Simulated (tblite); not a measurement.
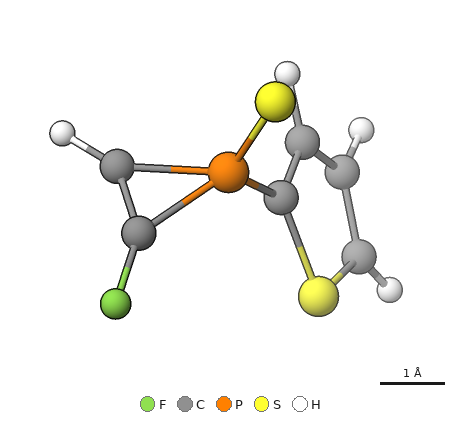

Starting structure of C$_{6}$H$_{4}$FPS$_{2}$. A ball-and-stick model, seen from a free direction.

Level of theory: GFN2-xTB geometry optimisation, gas phase (tblite 0.8.0).

```xyz
14

F    -3.8069   -0.7076   -1.0957
C    -2.8604    0.0976   -0.5193
C    -2.2599    1.2833   -0.4358
P    -1.5572    0.1151    0.7068
S    -1.9211    0.2956    2.3828
C     0.0977   -0.3470    0.2353
C     1.2442    0.3531    0.4978
C     2.4176   -0.1420    0.0658
C     2.4039   -1.3239   -0.6249
S     0.6996   -1.7691   -0.6686
H    -2.2766    2.2961   -0.8560
H     1.1841    1.3060    1.0734
H     3.3761    0.3800    0.2566
H     3.2582   -1.8376   -1.0404
```

Q: Where does the relaxation end?

A: Over 95 geometry steps the energy falls by 47.6 kcal/mol. S10 moves most after the best rigid fit: 1.34 Å. Largest moves by element: S 1.34 Å, H 1.26 Å, F 0.75 Å, C 0.57 Å, P 0.55 Å. Some distances before and after: P4–S5 1.725 → 1.928 Å, C7–C8 1.345 → 1.407 Å, C6–S10 1.789 → 1.735 Å, C3–P4 1.779 → 1.829 Å. Bond angles that change, for instance: F1–C2–C3 149.5° → 136.9°, F1–C2–P4 142.9° → 153.8°, C2–P4–C6 119.5° → 109.1°. Among other motions, torsion angles change about P4–C6 by about 70°.

The structure at the end:

```xyz
14

F    -3.5065   -1.1931   -0.6151
C    -2.6645   -0.2091   -0.3589
C    -2.3995    1.0023   -0.8570
P    -1.4080    0.6437    0.6378
S    -1.6117    1.4122    2.3945
C     0.2127    0.0421    0.1783
C     1.3182    0.0648    0.9864
C     2.4530   -0.4722    0.3518
C     2.1929   -0.8896   -0.9172
S     0.5608   -0.6417   -1.3777
H    -2.7370    1.6634   -1.6307
H     1.2972    0.4548    1.9892
H     3.4203   -0.5442    0.8150
H     2.8713   -1.3337   -1.6187
```

The end point in the same view:

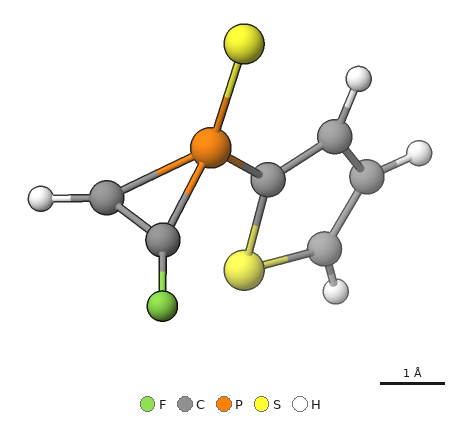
